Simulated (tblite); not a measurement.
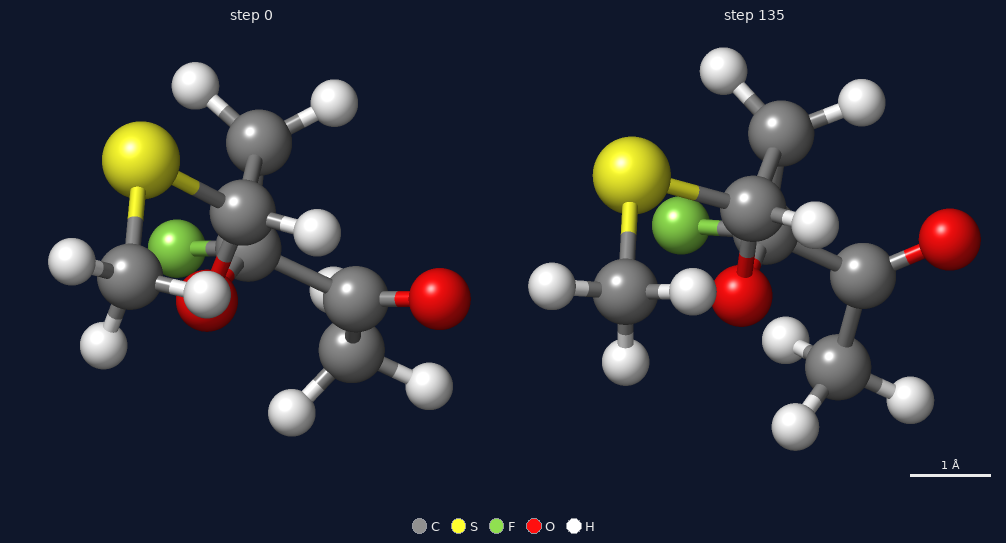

The structure of C₆H₉FO₂S before (left) and after (right) a relaxation, at one scale.

Style: ball-and-stick. Shown from a free direction.

The calculation used tblite 0.8.0, GFN2-xTB geometry optimisation, gas phase. 

Q: What changed between the two?

A: The atom that moves furthest after the best rigid fit is an O atom (1.01 Å). By element the largest moves are O 1.01 Å, H 0.92 Å, C 0.38 Å, F 0.33 Å, S 0.32 Å. Near-neighbour distances that change, for instance: C–O 1.458 → 1.410 Å, C–C 1.584 → 1.541 Å, C–O 1.236 → 1.202 Å, C–F 1.347 → 1.374 Å. Bond angles that change, for instance: C–C–O 119.9° → 125.9°, S–C–H 114.1° → 108.8°, C–C–O 124.3° → 120.2°. Groups turn about C–C by about 35°. Over 135 geometry steps the energy falls by 0.334 eV. Cost: 3.9 s on 1 thread of Intel(R) Xeon(R) Processor @ 2.50GHz (shared host).
